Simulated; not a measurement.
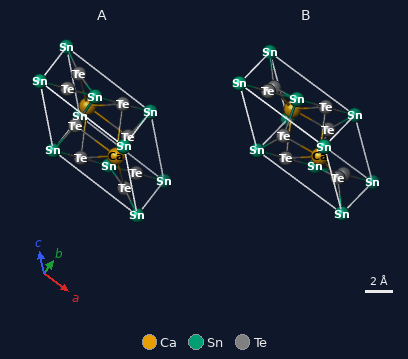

Two geometries of a crystal of CaSnTe$_{3}$ (built on the SrTiO3-140 type type), drawn at one scale. One is the start of a relaxation, the other its converged end. The picture is a ball-and-stick view of the cell of the calculation, seen slightly off an axis.

All numbers below come from DFT, PBEsol, plane waves, PAW. Set-up: plane-wave cutoff 420 eV; k-point mesh 4 × 4 × 4; occupations fermi dirac; smearing width 0.03 eV; no spin polarisation; cell and atoms relaxed; force threshold 0.01 eV/Å; at most 120 steps.

### Which of the two is the end point?

Structure B is the relaxed one. The largest moves relative to the cell, 1.04 Å, are those of Te atoms. Ca and Sn stay in place. The volume changes by −6.3 %, with a = b = c 8.042 → 8.013 Å (−0.4 %), α 120.2° → 123.3°, β 120.2° → 123.3°, γ 89.7° → 84.4°. Among the contacts that change: Te–Te 5.198 → 2.857 Å, Ca–Te 3.857 → 3.294 Å, Ca–Te 4.012 → 3.806 Å, Sn–Te 2.850 → 2.968 Å. Among the angles between lasting bonds that change: Sn–Te–Sn 170.4° → 129.7°, Ca–Te–Ca 95.3° → 128.6°, Te–Ca–Te 123.1° → 144.3°. The space group stays I4/mcm (No. 140). Over 9 accepted moves (10 points after the start) the energy falls by 264 meV per atom. Largest force component: 0.3 eV/Å at the start, 0.00067 eV/Å at the end. The pressure goes from −1.22 to −0.01 GPa. At 1 point the geometry stayed and the basis and grid were re-selected for the new cell (energy shift of 0.3 meV per atom at most each time).

The PBEsol relaxation behind this (10 atoms in its input) took 82 s on 4 threads of Arm Neoverse V1, with a peak memory of 1.2 GiB. Launch command: `dft run input.yaml --threads 4 --pin off --max-ram 4608MiB --backend cpu --events-out ev --progress --plain --runs-dir out`. The host was shared, and the program was a development build.
